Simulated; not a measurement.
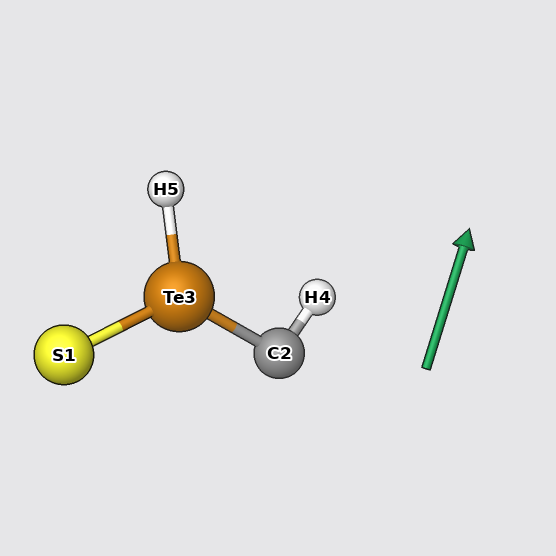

The arrow beside the molecule shows the direction of the dipole moment, from the negative to the positive end (its length means nothing). The geometry was computed by an optimisation with PBE-D4/def2-SVP. No frequency run is at hand to confirm it as a minimum. Properties computed with RKS PBE-D4/def2-SVP, core potentials on Te.

> How large is the dipole moment?

3.34 D; it points from the side of S1 to the side of H5 (the outermost atoms at the two ends).

Timing: the run behind this (5 atoms in its input) took 11 s (wall time) on 2 threads of Arm Neoverse V1. The host was shared, and the program was a development build.
